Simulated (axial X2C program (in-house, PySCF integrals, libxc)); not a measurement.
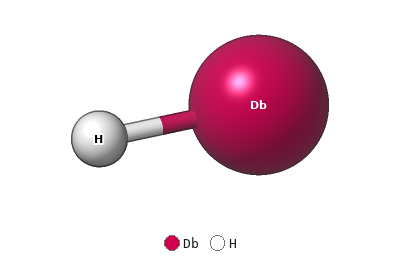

**Figure 1.** The molecule at the reference distance of 1.805 Å.

**Run report: DbH, relativistic diatomic calculation**

- system: DbH. The reference is closed-shell DbH; the roots are vertical excitation energies. The distance is the PBE0 minimum at charge 0.
- method: EOM-EE-CCSD, two-component X2C with atomic mean-field Coulomb and Gaunt terms, Db dyall-acv3z, H dyall-av3z (cores contracted) (axial X2C program (in-house, PySCF integrals, libxc))

### Input
```
{"zs": [105, 1], "q": 0, "bas": ["dyall-acv3z", "dyall-av3z"], "r0": 1.81, "eom": "ee", "thr": -2.0, "nmax": 88}
```

The line is the task of a batch: nuclear charges, charge, bases, a first guess of the distance and further settings. This report covers the levels named above. The log is that of the reference distance 1.805 Å.

Hardware: 1 thread of Intel Xeon (Granite Rapids), 192 GiB of memory available, shared host.

Launched within a batch (the task file carries these settings):
```bash
python <driver script> task.json out
```

### Log
```
two-component X2C + atomic mean field  HF
basis functions 257  fitting functions 1142  grid points 5067
iter        total energy     max residual
   1     -39631.255133256     6.39e+00
   2     -39631.529556272     3.02e-02
   3     -39631.530757706     3.72e-02
   4     -39631.531345702     1.32e-02
   5     -39631.531473579     3.48e-03
   6     -39631.531536692     4.36e-03
   7     -39631.531549860     1.31e-03
   8     -39631.531559258     8.67e-04
   9     -39631.531563664     9.78e-04
  10     -39631.531566599     4.49e-04
  11     -39631.531567690     1.02e-04
  12     -39631.531567955     8.96e-05
  13     -39631.531568056     5.84e-05
  14     -39631.531568123     2.55e-05
  15     -39631.531568148     1.89e-05
  16     -39631.531568153     9.16e-06
  17     -39631.531568154     1.96e-06
converged
one-electron -53521.46168947  Coulomb 14527.30187436  exact exchange -618.91769736  xc functional 0.00000000  nuclear repulsion 30.78316185  atomic mean-field constant -49.23721753
correlated 14  virtual 312  natural virtual 88  E(MP2) -0.333235326  MP2 remainder -0.077793985
iter   CCSD correlation   residual
   1     -0.259491567   1.54e-01
   2     -0.271379365   8.61e-02
   3     -0.273005200   3.99e-02
   4     -0.273445647   2.01e-02
   5     -0.273806942   9.38e-03
   6     -0.273854534   5.35e-03
   7     -0.273877634   3.11e-03
   8     -0.273904555   2.03e-03
   9     -0.273885644   1.41e-03
  10     -0.273897277   9.34e-04
  11     -0.273894995   5.27e-04
  12     -0.273900251   3.33e-04
  13     -0.273901948   1.89e-04
  14     -0.273902120   1.11e-04
  15     -0.273902188   6.42e-05
  16     -0.273902043   3.68e-05
  17     -0.273902052   1.98e-05
(T) -0.010941289315813467  T1 0.0365  D1 0.0893  max T2 0.067
EOM-EE-CCSD roots
2*Omega      energy/Eh   energy/eV  one-particle weight
    0       0.03621114      0.9854      0.951
    0       0.04233914      1.1521      0.952
    0       0.05141389      1.3990      0.926
    0       0.06770234      1.8423      0.898
    0       0.09350324      2.5444      0.894
    2       0.01594088      0.4338      0.954
    2       0.03733736      1.0160      0.953
    2       0.05795178      1.5769      0.939
    2       0.06355483      1.7294      0.889
    4       0.00904339      0.2461      0.945
    4       0.05185560      1.4111      0.930
    4       0.08977820      2.4430      0.897
    6       0.05143650      1.3997      0.923
```

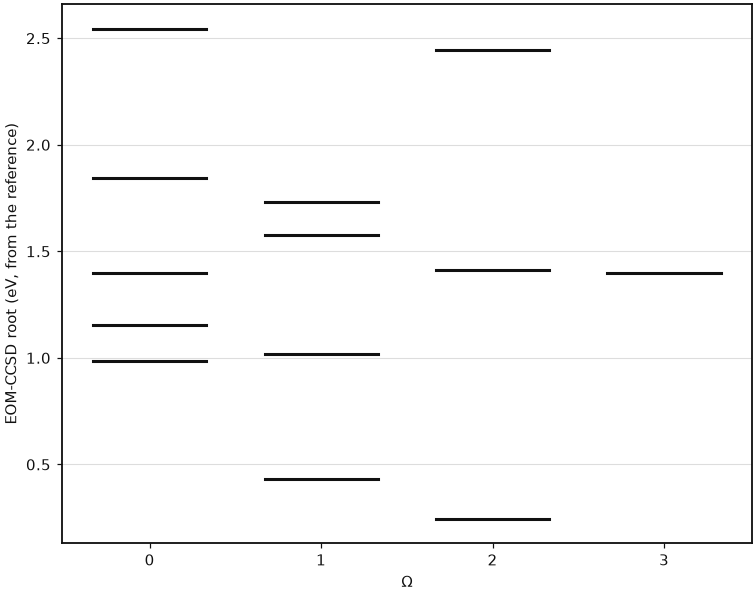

**Figure 2.** EOM-CCSD roots by Ω at 1.80 Å. The lowest has Ω = 2 and lies at 0.246 eV, with one-particle weight 0.95.

### Results in brief

- outcome: converged
- HF energy of the reference DbH: −39631.53157 hartree
- MP2 energy of the reference DbH: −39631.86480 hartree
- CCSD energy of the reference DbH (with the MP2 share of the virtual spinors left out of the coupled-cluster step): −39631.88326 hartree
- CCSD(T) energy of the reference DbH: −39631.89421 hartree
- T1 diagnostic (spinor form; for a closed shell √2 times the usual value): 0.036
- wall time: 81 s
- peak memory: 0.88 GiB
